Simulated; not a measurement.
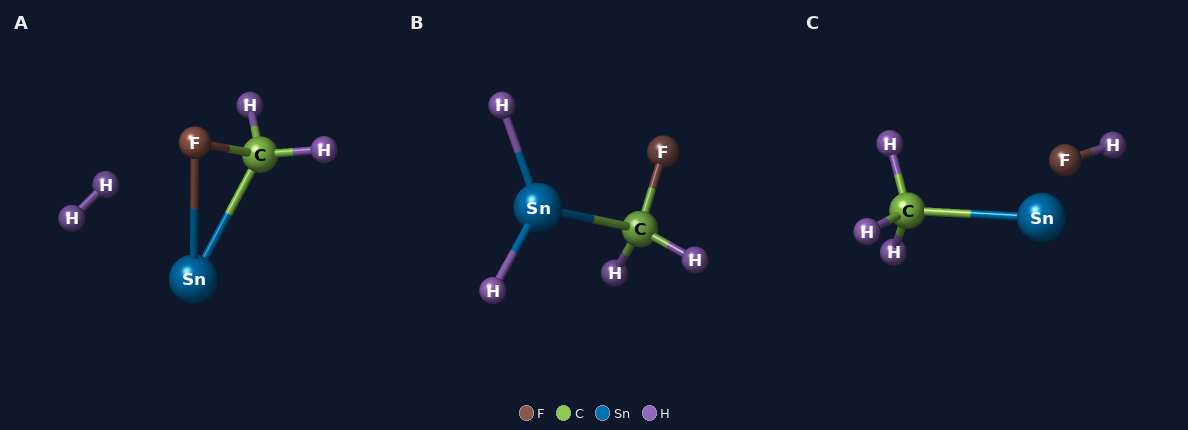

3 stationary structures of one formula. Charge +1, singlet. Geometries: PBE0-D4/def2-TZVP. Electronic energies: RHF-CCSD(T) (frozen core)/def2-TZVPP, without zero-point energy. No frequency run is at hand to confirm each as a minimum. Each is one conformer, not always the lowest.

Which structure is the most stable?

C is lowest; A lies 48.3 kcal/mol above it (C1), B lies 55.8 kcal/mol above it (Cs).

Cost: 3 timed runs behind this (CCSD(T)/def2-TZVPP; inputs of 7 atoms) took 65 to 67 s of wall time each, on 2 threads of Arm Neoverse V1. The hosts were shared, so the times are rough. The program was a development build.
